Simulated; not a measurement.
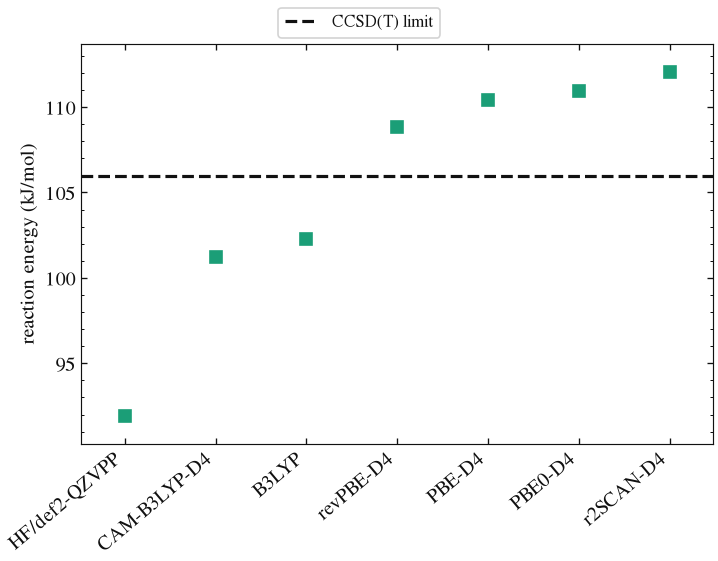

Electronic reaction energy of CH₄ClFSi (C[SiH](F)Cl) + CH₃FOTe (OC(F)[TeH]) → C₂H₅FOTe (COC(F)[TeH]) + SiH₂ClF (F[SiH2]Cl) (SMILES in brackets) at several levels (functionals in def2-TZVPP unless a basis is named), isolated molecules at PBE0-D4 triple-zeta geometries, minima by their frequencies, no zero-point or thermal terms. The line is frozen-core CCSD(T) at the basis limit (MP2 extrapolated from triple and quadruple zeta, plus CCSD(T) less MP2 in a smaller set). No dispersion term is added to B3LYP. Core potentials past Kr.

### What do zero-point energy and temperature add?

Zero-point change −2.8 kJ/mol; at 298.15 K and 1 bar the CCSD(T) limit plus thermal terms gives an enthalpy of reaction of 102.8 and a free energy of 102.7 kJ/mol (harmonic PBE0-D4 modes, ideal gas).

### Give the values.

| level | kJ/mol | less CCSD(T) limit |
| --- | --- | --- |
| HF/def2-QZVPP | 91.9 | −14.1 |
| CAM-B3LYP-D4 | 101.2 | −4.8 |
| B3LYP | 102.3 | −3.7 |
| revPBE-D4 | 108.8 | 2.9 |
| PBE-D4 | 110.4 | 4.4 |
| PBE0-D4 | 110.9 | 4.9 |
| r2SCAN-D4 | 112.1 | 6.1 |
| CCSD(T) limit | 106.0 | 0.0 |

Note: outer-core shells are correlated without core-valence functions, which makes the correlated values less sure; spin-orbit coupling is left out, and with Te it can shift these values; one conformer of each flexible molecule.
